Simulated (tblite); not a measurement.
**C6H7O: geometry relaxation (part 2 of 2)**

Continued. System: C6H7O, multiplicity 2. Method: GFN2-xTB geometry optimisation, gas phase (tblite 0.8.0). It belongs to a series of runs on one base structure; here: H removed from sp3 C.

Geometry of the input (Å):
```
C  1.7503  -0.2260  0.2836
C  0.4902  0.3181  -0.3465
C  -0.3683  -0.8321  -0.7481
C  -1.6640  -0.5239  -0.5349
C  -1.7725  0.8444  0.0713
C  -0.3831  1.0802  0.5905
O  -0.0594  1.7520  1.5579
H  1.6795  -1.3218  0.3507
H  2.6219  0.0030  -0.3576
H  1.9580  0.1501  1.3047
H  0.7212  0.9540  -1.2176
H  -0.0349  -1.7770  -1.1759
H  -2.5012  -1.2165  -0.7417
H  -2.4384  0.7950  0.9416
```

**Trajectory as extended XYZ, continued**
```
14
Properties=species:S:1:pos:R:3:forces:R:3 step=53 energy=-555.33910
C     1.7231   -0.2755    0.3601   -0.0230   0.0110  -0.0030
C     0.5308    0.3321   -0.3867   -0.0030  -0.0030   0.0170
C    -0.3599   -0.6807   -1.0125   -0.0190   0.0280  -0.0100
C    -1.6161   -0.6144   -0.4708   -0.0150  -0.0040  -0.0110
C    -1.6885    0.3928    0.4896    0.0040  -0.0010  -0.0150
C    -0.4072    1.0452    0.6023    0.0210  -0.0120   0.0080
O    -0.0850    1.9595    1.3384   -0.0170   0.0090  -0.0140
H     1.3752   -1.0234    1.0679   -0.0100  -0.0460  -0.0010
H     2.4229   -0.7375   -0.3302    0.0130  -0.0160  -0.0270
H     2.2301    0.5071    0.9161    0.0430   0.0470  -0.0060
H     0.9055    1.0426   -1.1315    0.0050   0.0100   0.0380
H    -0.0385   -1.3585   -1.7825    0.0280  -0.0230   0.0180
H    -2.4395   -1.2489   -0.7502   -0.0210  -0.0080   0.0020
H    -2.5537    0.6590    1.0677   -0.0070   0.0080   0.0030
14
Properties=species:S:1:pos:R:3:forces:R:3 step=59 energy=-555.34098
C     1.7264   -0.2779    0.3553   -0.0010  -0.0070  -0.0170
C     0.5285    0.3343   -0.3780    0.0070  -0.0110  -0.0100
C    -0.3599   -0.6774   -1.0088    0.0140  -0.0350   0.0120
C    -1.6192   -0.6119   -0.4731    0.0040  -0.0060  -0.0020
C    -1.6956    0.3989    0.4830    0.0100   0.0040  -0.0020
C    -0.4122    1.0456    0.6068    0.0110   0.0100   0.0090
O    -0.0911    1.9614    1.3413   -0.0310   0.0180   0.0170
H     1.3859   -1.0387    1.0535    0.0000   0.0010   0.0280
H     2.4176   -0.7338   -0.3483    0.0230  -0.0060  -0.0250
H     2.2430    0.5011    0.9102   -0.0040  -0.0070  -0.0020
H     0.9051    1.0527   -1.1136   -0.0160   0.0130  -0.0030
H    -0.0219   -1.3729   -1.7564   -0.0070   0.0020   0.0070
H    -2.4412   -1.2525   -0.7443    0.0000   0.0110  -0.0260
H    -2.5659    0.6706    1.0502   -0.0090   0.0130   0.0140
14
Properties=species:S:1:pos:R:3:forces:R:3 step=65 energy=-555.34186
C     1.7335   -0.2816    0.3493    0.0170   0.0080   0.0070
C     0.5286    0.3307   -0.3706   -0.0070   0.0030   0.0070
C    -0.3588   -0.6842   -0.9984    0.0040  -0.0020   0.0050
C    -1.6217   -0.6105   -0.4726   -0.0020   0.0090  -0.0050
C    -1.6997    0.4040    0.4799   -0.0110  -0.0060   0.0030
C    -0.4141    1.0449    0.6126   -0.0230  -0.0030  -0.0060
O    -0.1024    1.9658    1.3449    0.0180  -0.0080   0.0010
H     1.4028   -1.0538    1.0409    0.0070   0.0070  -0.0060
H     2.4283   -0.7193   -0.3639   -0.0100  -0.0050   0.0070
H     2.2441    0.4941    0.9139    0.0110   0.0020  -0.0010
H     0.8950    1.0550   -1.1062   -0.0110  -0.0090  -0.0040
H    -0.0181   -1.3866   -1.7381   -0.0020   0.0000   0.0050
H    -2.4449   -1.2463   -0.7517    0.0010   0.0080  -0.0090
H    -2.5733    0.6873    1.0379    0.0080  -0.0030  -0.0040
14
Properties=species:S:1:pos:R:3:forces:R:3 step=71 energy=-555.34222
C     1.7382   -0.2794    0.3481    0.0020  -0.0100  -0.0010
C     0.5276    0.3297   -0.3656    0.0060  -0.0070   0.0040
C    -0.3576   -0.6877   -0.9919   -0.0090   0.0110  -0.0050
C    -1.6237   -0.6083   -0.4752   -0.0030   0.0030   0.0060
C    -1.7034    0.4051    0.4785   -0.0010   0.0090  -0.0040
C    -0.4171    1.0436    0.6161    0.0110  -0.0090   0.0030
O    -0.1031    1.9633    1.3489   -0.0080  -0.0110   0.0060
H     1.4110   -1.0535    1.0392    0.0050   0.0160   0.0120
H     2.4265   -0.7204   -0.3692    0.0010   0.0110  -0.0020
H     2.2551    0.4939    0.9108   -0.0090   0.0000  -0.0160
H     0.8851    1.0548   -1.1050    0.0060  -0.0060   0.0040
H    -0.0151   -1.3926   -1.7278    0.0040  -0.0100  -0.0030
H    -2.4464   -1.2414   -0.7617   -0.0040   0.0090   0.0030
H    -2.5779    0.6924    1.0327   -0.0010  -0.0060  -0.0070
14
Properties=species:S:1:pos:R:3:forces:R:3 step=77 energy=-555.34282
C     1.7442   -0.2775    0.3465   -0.0070   0.0120  -0.0010
C     0.5265    0.3249   -0.3589   -0.0010   0.0020  -0.0080
C    -0.3585   -0.6902   -0.9887    0.0070  -0.0100  -0.0040
C    -1.6282   -0.6034   -0.4818    0.0050  -0.0070  -0.0100
C    -1.7079    0.4058    0.4759    0.0070  -0.0030  -0.0080
C    -0.4188    1.0366    0.6236    0.0040   0.0020   0.0020
O    -0.1047    1.9518    1.3620   -0.0020  -0.0070   0.0120
H     1.4228   -1.0339    1.0590    0.0200  -0.0120  -0.0030
H     2.4197   -0.7310   -0.3750   -0.0040  -0.0210   0.0070
H     2.2746    0.5029    0.8852   -0.0070   0.0190   0.0040
H     0.8788    1.0506   -1.1001    0.0000   0.0120   0.0010
H    -0.0101   -1.3997   -1.7181   -0.0150   0.0000  -0.0010
H    -2.4539   -1.2277   -0.7781   -0.0030  -0.0030   0.0060
H    -2.5851    0.6905    1.0264   -0.0040   0.0150   0.0010
14
Properties=species:S:1:pos:R:3:forces:R:3 step=83 energy=-555.34319
C     1.7491   -0.2747    0.3456    0.0040  -0.0020  -0.0010
C     0.5260    0.3209   -0.3554   -0.0050  -0.0010   0.0000
C    -0.3589   -0.6943   -0.9861   -0.0020   0.0020  -0.0040
C    -1.6310   -0.6011   -0.4864   -0.0010  -0.0020   0.0020
C    -1.7107    0.4071    0.4723   -0.0020   0.0010  -0.0020
C    -0.4196    1.0310    0.6288   -0.0060  -0.0010  -0.0040
O    -0.1058    1.9409    1.3737    0.0110  -0.0050   0.0080
H     1.4395   -1.0268    1.0677   -0.0120   0.0030   0.0050
H     2.4175   -0.7375   -0.3766    0.0120   0.0060  -0.0030
H     2.2812    0.5132    0.8718    0.0050   0.0000   0.0000
H     0.8734    1.0505   -1.0959   -0.0060  -0.0030   0.0030
H    -0.0124   -1.4065   -1.7136   -0.0020   0.0030   0.0010
H    -2.4596   -1.2200   -0.7859    0.0030  -0.0100   0.0000
H    -2.5896    0.6970    1.0178    0.0000   0.0100  -0.0030
14
Properties=species:S:1:pos:R:3:forces:R:3 step=89 energy=-555.34341
C     1.7534   -0.2730    0.3434   -0.0010   0.0020  -0.0010
C     0.5249    0.3169   -0.3527    0.0010   0.0010   0.0010
C    -0.3603   -0.6981   -0.9826    0.0010  -0.0020   0.0040
C    -1.6341   -0.6000   -0.4879   -0.0010   0.0050   0.0030
C    -1.7144    0.4115    0.4676    0.0000  -0.0020   0.0020
C    -0.4199    1.0263    0.6327   -0.0020  -0.0010  -0.0010
O    -0.1014    1.9283    1.3852   -0.0010  -0.0010   0.0050
H     1.4485   -1.0252    1.0674   -0.0040  -0.0010   0.0020
H     2.4236   -0.7320   -0.3794   -0.0010  -0.0020  -0.0080
H     2.2840    0.5176    0.8672   -0.0010   0.0050   0.0070
H     0.8651    1.0498   -1.0932    0.0020  -0.0030  -0.0060
H    -0.0143   -1.4138   -1.7065    0.0050  -0.0020  -0.0030
H    -2.4613   -1.2199   -0.7897   -0.0030   0.0040   0.0050
H    -2.5946    0.7110    1.0062    0.0030  -0.0030  -0.0070
```

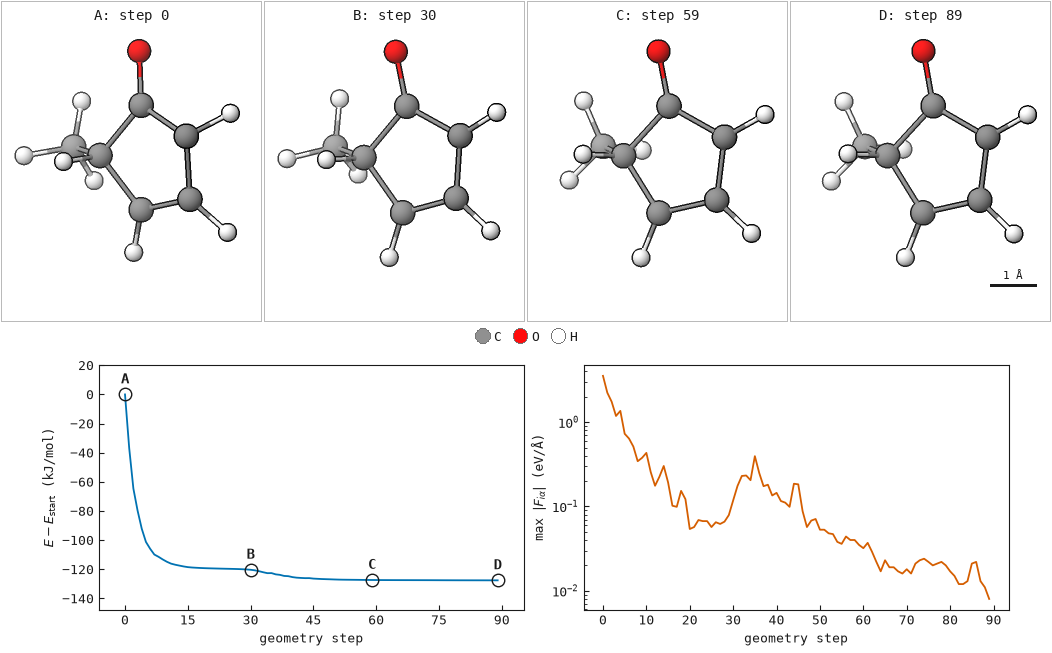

Figure 1. Frames of the relaxation (ball-and-stick view, seen at a tilt) above the curves, on which the letters mark them (steps are counted from 0).

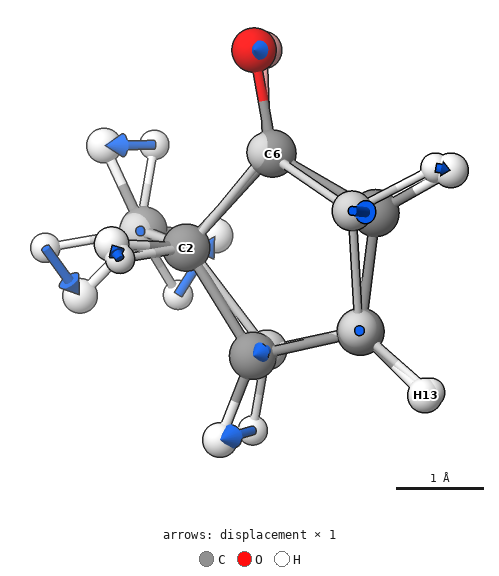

Figure 2. Start (faint) and end (solid) with the displacements as blue arrows, at true length (ball-and-stick view, seen at a tilt). The two geometries are laid on each other by the best rigid fit. The largest move after the best rigid fit is that of H8, 0.82 Å. Largest moves by element: H 0.82 Å, C 0.58 Å, O 0.25 Å. Among the contacts that change: C4–C5 1.500 → 1.394 Å, C5–C6 1.502 → 1.443 Å, C2–C6 1.490 → 1.538 Å, C4–H13 1.106 → 1.077 Å. Among the angles that change: C4–C5–H14 108.9° → 126.4°, C6–C5–H14 107.1° → 124.0°, C4–C5–C6 102.5° → 109.6°. The energy falls by 127.5 kJ/mol in 89 geometry steps. Largest force component: 3.5 eV/Å at the start, 0.008 eV/Å at the end. (Atoms are counted from 1 in the order of the input.)

**Results in brief**

- outcome: converged
- total energy: −555.3434 eV
- peak memory: 0.18 GiB

Time and hardware: the GFN2-xTB geometry optimisation behind this (14 atoms in its input) took 0.34 s on one thread of Arm Neoverse V2. The host was shared with other jobs, which can slow a run.
